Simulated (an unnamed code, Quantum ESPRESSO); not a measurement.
**ordered AlRh: electron–phonon coupling with Quantum ESPRESSO**

What λ does ph.x give for ordered AlRh, and how does it hang on the broadening? The first relaxation steps of the session are not shown, so no cell shown is the starting entry, unless a step says so.

Main program and level: the unnamed code and Quantum ESPRESSO 7.5; DFT LDA, scalar-relativistic, plane waves, PAW, in the first sound run; inputs show where later runs differ.

The structure was built from a prototype and need not be the compound's stable phase.

## 1. The cell after earlier relaxation steps

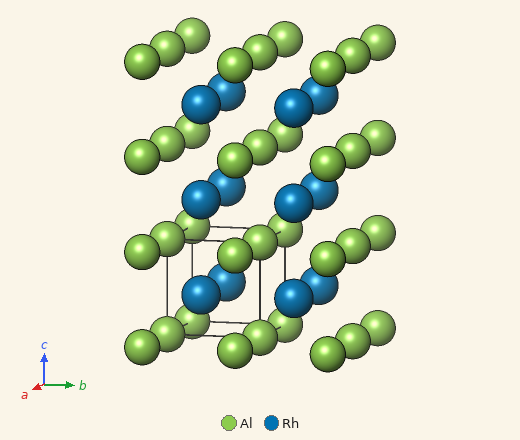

Start, viewed slightly off an axis; aluminium green, rhodium blue. 2×2×3 cells are drawn. Some periodic images of atoms are drawn too.

Structure file:

```cif
data_structure
_symmetry_space_group_name_H-M 'Pm-3m'
_symmetry_Int_Tables_number 221
_cell_length_a 2.9485
_cell_length_b 2.9485
_cell_length_c 2.9485
_cell_angle_alpha 90.000
_cell_angle_beta 90.000
_cell_angle_gamma 90.000
_cell_volume 25.63
loop_
_atom_site_label
_atom_site_type_symbol
_atom_site_symmetry_multiplicity
_atom_site_Wyckoff_symbol
_atom_site_fract_x
_atom_site_fract_y
_atom_site_fract_z
_atom_site_occupancy
Al1 Al 1 a 0.00000 0.00000 0.00000 1
Rh1 Rh 1 b 0.50000 0.50000 0.50000 1
```

## 2. Relaxing tightly for phonons

Phonons are second derivatives about the minimum, so the remaining forces must be small: the thresholds are tightened. Earlier relaxation steps are not shown.

Contents of input.yaml:

```yaml
crystal:
  lattice:
    - [2.9484849738, 0.0, 0.0]
    - [0.0, 2.9484849738, 0.0]
    - [0.0, 0.0, 2.9485057931]
  atoms:
    - { symbol: Al, position: [0.0, 0.0, 0.0] }
    - { symbol: Rh, position: [0.5, 0.5, 0.5] }
kpoints:
  mp_grid: { grid: [10, 10, 10] }
hamiltonian:
  xc: lda
scf:
  occupations: { method: methfessel_paxton, width: 0.2 }
output:
  forces: true
  stress: true
  eigenvalues: true
relax:
  adjacent_minimum: "off"
  f_tol: 0.001
  max_steps: 60
  cell: { stress_tol: 0.01 }
```

On the command line:

```console
dft run input.yaml --threads 4 --pin off --max-ram 8192MiB --backend cpu --events-out ev --progress --plain --runs-dir out
```

Numbers of over 12 decimals in the logs are rounded to 6 here.

What it wrote:

```text
[the first part of the log is left out]
  E_xc         = -263.190243
  E_vxc        = -311.675016  (∫ρ·V_xc dr)
  E_paw        = -3908.325281  (= ΣΔE_a)
  E_vpaw       = -279.863714  (= ΣTr[D̂ρ^β])
  E_aug_tail   = 0.000770  (compensation charges beyond the density's cutoff)
  E_ewald      = -2264.503587
  E_core_change = 0.678199  (= ΣΔE_core)
  E_smearing   = 0.002419  (= −TS)
  E_closure    = 0.000000  (closes the sum)
  Σ components = -6793.752011   (vs F -6793.752011, Δ=0.00e0)
--- Forces (eV/Å), atoms counted from 1 ---
  atom   1  Al    -0.00000000     0.00000000     0.00000000
  atom   2  Rh     0.00000000     0.00000000     0.00000000
  max |Σ_I F_I| component: 1.87e-29 eV/Å
--- Stress (GPa, compression-positive) ---
        0.003847       0.000000       0.000000
        0.000000       0.003847       0.000000
        0.000000       0.000000       0.004224
  P = ⅓ Tr σ = 0.0040 GPa (0.040 kbar)
--- Band table (eV; the first three rows and the last of 126) ---
  k-point 0: bands = ["-61.3303", "-29.2619", "-29.2619", "-29.2619", "6.3745", "12.2393", "12.2393", "15.6755", "15.6755", "15.6755", "22.5365", "22.5365", "22.5366", "27.1524"]
  k-point 1: bands = ["-61.3291", "-29.2781", "-29.2606", "-29.2606", "6.5685", "12.3006", "12.3089", "15.4810", "15.4810", "15.6962", "21.5496", "22.8851", "22.8851", "26.8067"]
  k-point 2: bands = ["-61.3261", "-29.3203", "-29.2571", "-29.2571", "7.1339", "12.4246", "12.4673", "15.0309", "15.0309", "15.7512", "19.8497", "23.7974", "23.7974", "25.9712"]
  k-point 125: bands = ["-61.2949", "-29.3923", "-29.3923", "-29.3923", "11.3377", "11.3377", "11.3377", "16.9673", "16.9673", "19.2615", "20.2825", "20.2825", "20.2825", "24.4039"]
--- Relaxed structure (2 steps of the walk, 2 accepted, 1 SCFs on fresh bases) ---
  F+E_penalty+E_count = -6793.75201104 eV   max|allowed force component| = 9.565e-30 eV/Å   (the final SCF, on the basis selected at the relaxed cell)
  cell:  # Å, volume = 25.6286 Å³
    - [2.948323, 0, 0.0]
    - [0, 2.948323, 0.0]
    - [0.0, 0.0, 2.948317]
  atoms:
    - { symbol: Al, position: [0, 0.0, 0.0] }
    - { symbol: Rh, position: [0.5, 0.5, 0.5] }
```

The job ended after 2 s (4 threads of Arm Neoverse V1, shared host; peak memory 0.34 GiB).

Little changed from the start: no atom moved by 0.005 Å and no cell edge by 0.1 %.

This step gave:

```yaml
pressure: 0.003972 GPa
volume_per_atom: 12.81 Å³
metallic_on_mesh: yes
gap_on_the_k_mesh: 0 eV
```

The largest force is now zero by symmetry and the largest stress component 0.0042 GPa.

## 3. Ground state with pw.x

ph.x needs a tightly converged ground state on the same k mesh; the cell is that of the step before.

This step: DFT LDA, scalar-relativistic, plane waves, GBRV ultrasoft pseudopotentials (Quantum ESPRESSO 7.5).

Contents of pw.in:

```
 &control
    calculation='scf',
    prefix='x',
    outdir='./tmp',
    pseudo_dir='./pseudo',
    tprnfor=.true.,
    tstress=.true.,
 /
 &system
    ibrav=1,
    celldm(1)=5.57152217,
    nat=2,
    ntyp=2,
    ecutwfc=45.0,
    ecutrho=360.0,
    occupations='smearing',
    smearing='mv',
    degauss=0.01469973,
    nbnd=18,
 /
 &electrons
    conv_thr=1.0d-11,
    mixing_beta=0.5,
 /
ATOMIC_SPECIES
 Al     26.9815  Al.upf
 Rh    102.9055  Rh.upf
ATOMIC_POSITIONS crystal
 Al     0.000000000   0.000000000   0.000000000
 Rh     0.500000000   0.500000000   0.500000000
K_POINTS automatic
 8 8 8 0 0 0
```

On the command line:

```console
OMP_NUM_THREADS=1 mpirun -n 4 pw.x -nk 4 -in pw.in > pw.x.log
```

What it wrote:

```text
Program PWSCF v.7.5

     This program is part of the open-source Quantum ESPRESSO suite
     for quantum simulation of materials; please cite
         "P. Giannozzi et al., J. Phys.:Condens. Matter 21 395502 (2009);
         "P. Giannozzi et al., J. Phys.:Condens. Matter 29 465901 (2017);
         "P. Giannozzi et al., J. Chem. Phys. 152 154105 (2020);
     in publications or presentations arising from this work. More details at

     G-vector sticks info
     --------------------
     sticks:   dense  smooth     PW     G-vecs:    dense   smooth      PW
     Sum         885     437    145                20005     7075    1357

     Using Slab Decomposition

     bravais-lattice index     =            1
     lattice parameter (alat)  =       5.5715  a.u.
     unit-cell volume          =     172.9504 (a.u.)^3
     number of atoms/cell      =            2
     number of atomic types    =            2
     number of electrons       =        18.00
     number of Kohn-Sham states=           18
     kinetic-energy cutoff     =      45.0000  Ry
     charge density cutoff     =     360.0000  Ry
     scf convergence threshold =      1.0E-11
     mixing beta               =       0.5000
     number of iterations used =            8  plain     mixing
     Exchange-correlation=  SLA  PZ   NOGX NOGC
                           (   1   1   0   0   0   0   0)

     celldm(1)=   5.571522  celldm(2)=   0.000000  celldm(3)=   0.000000
     celldm(4)=   0.000000  celldm(5)=   0.000000  celldm(6)=   0.000000

     crystal axes: (cart. coord. in units of alat)
               a(1) = (   1.000000   0.000000   0.000000 )
               a(2) = (   0.000000   1.000000   0.000000 )
               a(3) = (   0.000000   0.000000   1.000000 )

     reciprocal axes: (cart. coord. in units 2 pi/alat)
               b(1) = (  1.000000  0.000000  0.000000 )
               b(2) = (  0.000000  1.000000  0.000000 )
               b(3) = (  0.000000  0.000000  1.000000 )

     PseudoPot. # 1 for Al read from file:
     ./pseudo/Al.upf
     Pseudo is Ultrasoft + core correction, Zval =  3.0
     Using radial grid of  893 points,  3 beta functions with:
                l(1) =   0
                l(2) =   1
                l(3) =   2
     Q(r) pseudized with  8 coefficients,  rinner =    0.900   0.900   0.900
                                                       0.900   0.900

     PseudoPot. # 2 for Rh read from file:
     ./pseudo/Rh.upf
     Pseudo is Ultrasoft + core correction, Zval = 15.0
     Using radial grid of  969 points,  7 beta functions with:
                l(1) =   0
                l(2) =   0
                l(3) =   1
                l(4) =   1
                l(5) =   2
                l(6) =   2
                l(7) =   2
     Q(r) pseudized with  8 coefficients,  rinner =    1.200   1.200   1.200
                                                       1.200   1.200

     atomic species   valence    mass     pseudopotential
     Al                3.00    26.98150     Al( 1.00)
     Rh               15.00   102.90550     Rh( 1.00)

     48 Sym. Ops., with inversion, found

   Cartesian axes

     site n.     atom                  positions (alat units)
         1        Al     tau(   1) = (   0.0000000   0.0000000   0.0000000  )
         2        Rh     tau(   2) = (   0.5000000   0.5000000   0.5000000  )

     number of k points=    35  Marzari-Vanderbilt smearing, width (Ry)=  0.0147
                       cart. coord. in units 2pi/alat
        k(    1) = (   0.0000000   0.0000000   0.0000000), wk =   0.0039062
        k(    2) = (   0.0000000   0.0000000   0.1250000), wk =   0.0234375
        k(    3) = (   0.0000000   0.0000000   0.2500000), wk =   0.0234375
        k(    4) = (   0.0000000   0.0000000   0.3750000), wk =   0.0234375
        k(    5) = (   0.0000000   0.0000000  -0.5000000), wk =   0.0117188
        k(    6) = (   0.0000000   0.1250000   0.1250000), wk =   0.0468750
        k(    7) = (   0.0000000   0.1250000   0.2500000), wk =   0.0937500
        k(    8) = (   0.0000000   0.1250000   0.3750000), wk =   0.0937500
        k(    9) = (   0.0000000   0.1250000  -0.5000000), wk =   0.0468750
        k(   10) = (   0.0000000   0.2500000   0.2500000), wk =   0.0468750
        k(   11) = (   0.0000000   0.2500000   0.3750000), wk =   0.0937500
        k(   12) = (   0.0000000   0.2500000  -0.5000000), wk =   0.0468750
        k(   13) = (   0.0000000   0.3750000   0.3750000), wk =   0.0468750
        k(   14) = (   0.0000000   0.3750000  -0.5000000), wk =   0.0468750
        k(   15) = (   0.0000000  -0.5000000  -0.5000000), wk =   0.0117188
        k(   16) = (   0.1250000   0.1250000   0.1250000), wk =   0.0312500
[...]
k(   28) = (   0.2500000   0.2500000  -0.5000000), wk =   0.0468750
        k(   29) = (   0.2500000   0.3750000   0.3750000), wk =   0.0937500
        k(   30) = (   0.2500000   0.3750000  -0.5000000), wk =   0.0937500
        k(   31) = (   0.2500000  -0.5000000  -0.5000000), wk =   0.0234375
        k(   32) = (   0.3750000   0.3750000   0.3750000), wk =   0.0312500
        k(   33) = (   0.3750000   0.3750000  -0.5000000), wk =   0.0468750
        k(   34) = (   0.3750000  -0.5000000  -0.5000000), wk =   0.0234375
        k(   35) = (  -0.5000000  -0.5000000  -0.5000000), wk =   0.0039062

     Dense  grid:    20005 G-vectors     FFT dimensions: (  36,  36,  36)

     Smooth grid:     7075 G-vectors     FFT dimensions: (  24,  24,  24)

     Initial potential from superposition of free atoms

     starting charge      17.4977, renormalised to      18.0000

     negative rho (up, down):  5.184E-02 0.000E+00
     Starting wfcs are   16 randomized atomic wfcs +    2 random wfcs

     Self-consistent Calculation

     iteration #  1     ecut=    45.00 Ry     beta= 0.50
     Davidson diagonalization with overlap
     ethr =  1.00E-02,  avg # of iterations =  5.1

     negative rho (up, down):  5.414E-02 0.000E+00

     total energy              =    -177.73244462 Ry
     estimated scf accuracy    <       0.95190702 Ry

     iteration #  2     ecut=    45.00 Ry     beta= 0.50
     Davidson diagonalization with overlap
     ethr =  5.29E-03,  avg # of iterations =  2.0

     negative rho (up, down):  5.311E-02 0.000E+00

     total energy              =    -177.99126320 Ry
     estimated scf accuracy    <       0.97948974 Ry

     iteration #  3     ecut=    45.00 Ry     beta= 0.50
     Davidson diagonalization with overlap
     ethr =  5.29E-03,  avg # of iterations =  1.0

[...]
iteration #  6     ecut=    45.00 Ry     beta= 0.50
     Davidson diagonalization with overlap
     ethr =  5.38E-07,  avg # of iterations =  1.6

     negative rho (up, down):  5.310E-02 0.000E+00

     total energy              =    -178.15139428 Ry
     estimated scf accuracy    <       0.00000258 Ry

     iteration #  7     ecut=    45.00 Ry     beta= 0.50
     Davidson diagonalization with overlap
     ethr =  1.43E-08,  avg # of iterations =  2.1

     negative rho (up, down):  5.310E-02 0.000E+00

     total energy              =    -178.15139485 Ry
     estimated scf accuracy    <       0.00000001 Ry

     iteration #  8     ecut=    45.00 Ry     beta= 0.50
     Davidson diagonalization with overlap
     ethr =  7.35E-11,  avg # of iterations =  3.4

     negative rho (up, down):  5.310E-02 0.000E+00

     total energy              =    -178.15139486 Ry
     estimated scf accuracy    <          2.1E-09 Ry

     iteration #  9     ecut=    45.00 Ry     beta= 0.50
     Davidson diagonalization with overlap
     ethr =  1.17E-11,  avg # of iterations =  1.2

     negative rho (up, down):  5.310E-02 0.000E+00

     total energy              =    -178.15139486 Ry
     estimated scf accuracy    <          2.8E-11 Ry

     iteration # 10     ecut=    45.00 Ry     beta= 0.50
     Davidson diagonalization with overlap
     ethr =  1.55E-13,  avg # of iterations =  2.3

     negative rho (up, down):  5.310E-02 0.000E+00

     End of self-consistent calculation

          k = 0.0000 0.0000 0.0000 (   895 PWs)   bands (ev):

   -29.8142 -29.8142 -29.8142   5.7574  11.6971  11.6971  15.1341  15.1341
    15.1341  21.9699  21.9699  21.9699  26.6600  26.6600  30.7101  36.7701
    36.7702  37.6129

          k = 0.0000 0.0000 0.1250 (   888 PWs)   bands (ev):

   -29.8391 -29.8121 -29.8121   6.0600  11.7904  11.7962  14.8377  14.8377
    15.1652  20.5633  22.5076  22.5076  26.1609  27.6749  31.7089  34.9565
    34.9565  36.7052

          k = 0.0000 0.0000 0.2500 (   868 PWs)   bands (ev):

   -29.8990 -29.8069 -29.8069   6.9280  11.8576  12.0288  14.2326  14.2326
    15.2414  18.5313  23.8401  23.8401  25.0611  28.6579  32.4393  32.4393
    34.5395  36.3032

          k = 0.0000 0.0000 0.3750 (   868 PWs)   bands (ev):

   -29.9583 -29.8017 -29.8017   8.2432  11.2560  12.2892  13.7289  13.7289
    15.3192  17.4152  24.0611  25.5593  25.5593  29.2366  30.0521  30.0521
    33.5845  35.5424

          k = 0.0000 0.0000-0.5000 (   884 PWs)   bands (ev):

   -29.9827 -29.7995 -29.7995   9.5816  10.0924  12.4048  13.5409  13.5409
    15.3520  17.1994  23.6661  26.9963  26.9963  28.4010  28.4010  29.5043
    32.5095  35.2538

          k = 0.0000 0.1250 0.1250 (   873 PWs)   bands (ev):

   -29.8377 -29.8361 -29.8099   6.3559  11.8719  11.9208  14.5102  14.8087
    14.9450  20.7818  21.2716  23.0297  26.4344  28.3701  32.4102  33.5016
    34.8796  35.1067

          k = 0.0000 0.1250 0.2500 (   885 PWs)   bands (ev):

   -29.8964 -29.8314 -29.8048   7.2005  11.9386  12.1656  13.9299  14.2716
    14.9809  18.8476  22.1663  24.3283  25.7253  29.7641  31.1442  32.3541
    34.7483  35.1126

          k = 0.0000 0.1250 0.3750 (   871 PWs)   bands (ev):

   -29.9555 -29.8259 -29.7996   8.4710  11.2933  12.4311  13.6662  13.7796
    15.0673  17.5249  23.2599  25.1416  26.0117  28.8059  30.0322  30.7734
    34.3975  35.0015

          k = 0.0000 0.1250-0.5000 (   872 PWs)   bands (ev):

[...]
33.6213  34.9091

          k = 0.0000 0.2500 0.2500 (   876 PWs)   bands (ev):

[...]
34.1673  34.3501

          k = 0.0000 0.2500 0.3750 (   874 PWs)   bands (ev):

[...]
33.6374  34.2183

          k = 0.0000 0.2500-0.5000 (   884 PWs)   bands (ev):

[...]
33.5400  34.3363

          k = 0.0000 0.3750 0.3750 (   878 PWs)   bands (ev):

[...]
33.8872  34.1635

          k = 0.0000 0.3750-0.5000 (   878 PWs)   bands (ev):

[...]
33.1760  33.9693

          k = 0.0000-0.5000-0.5000 (   872 PWs)   bands (ev):

[...]
k = 0.1250 0.1250 0.1250 (   883 PWs)   bands (ev):

[...]
k = 0.1250 0.1250 0.2500 (   882 PWs)   bands (ev):

[...]
k = 0.1250 0.1250 0.3750 (   874 PWs)   bands (ev):

[...]
k = 0.1250 0.1250-0.5000 (   874 PWs)   bands (ev):

[...]
k = 0.1250 0.2500 0.2500 (   876 PWs)   bands (ev):

[...]
k = 0.1250 0.2500 0.3750 (   881 PWs)   bands (ev):

[...]
k = 0.1250 0.2500-0.5000 (   894 PWs)   bands (ev):

[...]
k = 0.1250 0.3750 0.3750 (   888 PWs)   bands (ev):

[...]
k = 0.1250 0.3750-0.5000 (   882 PWs)   bands (ev):

[...]
k = 0.1250-0.5000-0.5000 (   876 PWs)   bands (ev):

[...]
k = 0.2500 0.2500 0.2500 (   886 PWs)   bands (ev):

[...]
k = 0.2500 0.2500 0.3750 (   886 PWs)   bands (ev):

[...]
k = 0.2500 0.2500-0.5000 (   904 PWs)   bands (ev):

[...]
35.3942  36.2965

          k = 0.2500 0.3750 0.3750 (   892 PWs)   bands (ev):

[...]
35.2179  37.2955

          k = 0.2500 0.3750-0.5000 (   884 PWs)   bands (ev):

[...]
35.5610  38.6347

          k = 0.2500-0.5000-0.5000 (   880 PWs)   bands (ev):

[...]
36.3410  39.1179

          k = 0.3750 0.3750 0.3750 (   895 PWs)   bands (ev):

   -29.9275 -29.9255 -29.9255  10.3136  11.2889  11.2889  15.1625  15.1625
    16.2199  20.1583  20.4046  20.4046  25.0640  25.0640  25.1174  31.0294
    38.1735  38.1735

          k = 0.3750 0.3750-0.5000 (   896 PWs)   bands (ev):

   -29.9493 -29.9241 -29.9228  10.4472  11.0745  11.1790  15.2202  15.6120
    18.1207  18.1898  19.8388  21.4544  23.7871  24.6209  25.7437  29.7398
    38.7467  39.9790

          k = 0.3750-0.5000-0.5000 (   892 PWs)   bands (ev):

   -29.9465 -29.9465 -29.9208  10.5187  10.9865  10.9865  15.4396  16.4138
    18.9051  18.9051  19.1705  20.1078  23.9241  24.8229  24.8229  28.3606
    39.9006  41.6957

          k =-0.5000-0.5000-0.5000 (   912 PWs)   bands (ev):

   -29.9438 -29.9438 -29.9438  10.7547  10.7547  10.7547  16.4259  16.4259
    18.6619  19.7602  19.7602  19.7602  23.8162  23.8162  23.8162  27.1810
    41.9816  41.9816

     the Fermi energy is    16.9521 ev

!    total energy              =    -178.15139486 Ry
     estimated scf accuracy    <          1.6E-12 Ry
     smearing contrib. (-TS)   =      -0.00047291 Ry
     internal energy E=F+TS    =    -178.15092195 Ry

     The total energy is F=E-TS. E is the sum of the following terms:
     one-electron contribution =     -50.34524128 Ry
     hartree contribution      =      38.63968479 Ry
     xc contribution           =     -34.32674059 Ry
     ewald contribution        =    -132.11862486 Ry

     convergence has been achieved in  10 iterations

     negative rho (up, down):  5.310E-02 0.000E+00

     Forces acting on atoms (cartesian axes, Ry/au):

     atom    1 type  1   force =     0.00000000    0.00000000    0.00000000
     atom    2 type  2   force =     0.00000000    0.00000000    0.00000000

     Total force =     0.000000     Total SCF correction =     0.000000

     Computing stress (Cartesian axis) and pressure

     negative rho (up, down):  5.310E-02 0.000E+00
          total   stress  (Ry/bohr**3)                   (kbar)     P=        7.11
   0.00004830   0.00000000   0.00000000            7.11        0.00        0.00
   0.00000000   0.00004830   0.00000000            0.00        7.11        0.00
   0.00000000   0.00000000   0.00004830            0.00        0.00        7.11

     Writing all to output data dir ./tmp/x.save/ :
     XML data file, charge density, pseudopotentials, collected wavefunctions

   JOB DONE.
```

Numbers from this step:

```
pressure : 0.711 GPa
```

With these potentials, mesh and smearing the cell is at 0.71 GPa.

(Continued in part 2 of 5.)

[Logs are printed without paths, hosts, clocks, repeated set-up lines and the standing remarks that a program may print on its own settings, such as how far it seeks lower states.]

[Hosts, paths, dates, database ids (printed as entryN), source tags and the programs' standing remarks are cut or masked in the printed files.]
